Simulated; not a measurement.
AlHO2···HCl

Input

```
crystal:
  periodic: [false, false, false]
  atoms:
    - { symbol: Al, position_ang: [0.0901, -0.1129, -0.3618] }
    - { symbol: Cl, position_ang: [0.1071, 0.0885, 2.2321] }
    - { symbol: O, position_ang: [1.2808, -1.1978, -0.1017] }
    - { symbol: H, position_ang: [1.0474, -0.8813, 1.1075] }
    - { symbol: O, position_ang: [-0.927, 0.7483, -1.2927] }
    - { symbol: H, position_ang: [-1.5985, 1.3552, -1.5834] }
magnetization:
  spin_polarized: true
basis:
  gaussian: { orbitals: "6-31G*" }
hamiltonian:
  xc: pbe
relax:
  f_tol: 0.15
  max_steps: 25
  restrain:
    - { distance: [3, 1], at: 1.33, k: 30.0 }
    - { distance: [0, 1], at: 3.53, k: 30.0 }
    - { distance: [3, 2], at: 2.27, k: 30.0 }
output:
  orbitals: {}
```

Run with:

```sh
dft run input.yaml --threads 2 --pin off --max-ram 3072MiB --backend cpu --events-out ev --progress --plain --runs-dir out
```

The fields are those of the relaxed geometry.

These are results of UKS PBE/6-31G*, not measurements.

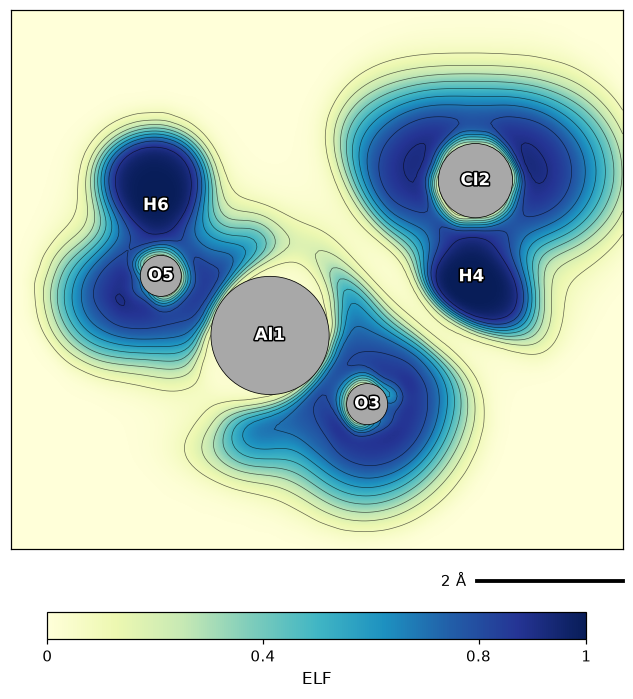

Figure 1. Electron localisation function on the molecular plane. Grey discs cover the atomic cores.

Q: What do the fields say about this system?

A:
- Atoms in the plane: Al, Cl, O and H.
- Al1···H4 (2.88 Å): the ELF dips to about 0.05 between them.
- Al–O (1.63 Å): the ELF peaks at about 0.80 in the valence shell of O, 0.6 Å from its nucleus, and is about 0.30 at the midpoint.
- O–H (0.98 Å): the ELF climbs to about 1 towards the hydrogen, as it does in any bond to H (a covalent bond by its length).
- Al–O (1.71 Å): the ELF peaks at about 0.85 in the valence shell of O, 0.6 Å from its nucleus, and is about 0.40 at the midpoint.
- Cl–H (1.32 Å): the ELF climbs to about 1 towards the hydrogen: a covalent bond by its length.
- The ELF also peaks beside O3, O5 and Cl2, away from the bonds: lone-pair regions.

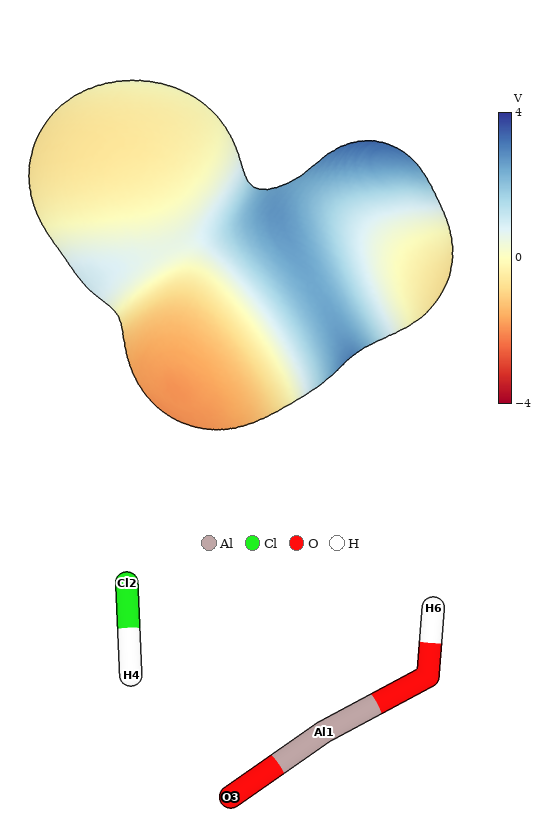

Figure 2. The electrostatic potential painted on the density surface at 0.002 e/bohr³, seen across its widest extent; red is negative and blue positive. The bare structure is drawn below in the same view.

Q: Which sites attract a positive test charge, and which a negative one?

A: A positive charge is drawn to the negative regions and a negative charge to the positive ones. The most negative region (about −1.9 V) lies over O3, the most positive (about +3.3 V) over H6. Cl2 shows a σ-hole: about +0.3 V at the tip opposite its bond, against about −0.3 V on its flanks. O3 is a likely acceptor of a hydrogen bond.

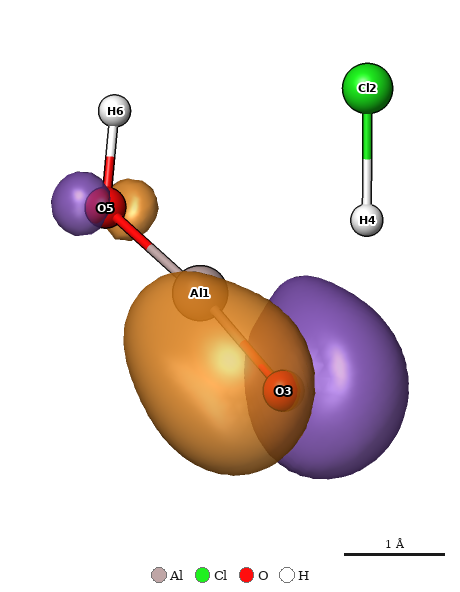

Figure 3. The HOMO at ±0.15 Å⁻³ᐟ² (orange and purple are the two phases), seen at an oblique angle.

Q: Describe this orbital and give its energy.

A: By Hirshfeld shares it lies mainly on O3 (about 80 %) and Al1 (about 20 %). Its energy is −6.26 eV.

Time and hardware: the PBE/6-31G* relaxation behind this (6 atoms in its input) took 33 s of wall time on 2 threads of Arm Neoverse N1, with a peak memory of 0.15 GiB. The host was shared with other jobs. The program was a development build.
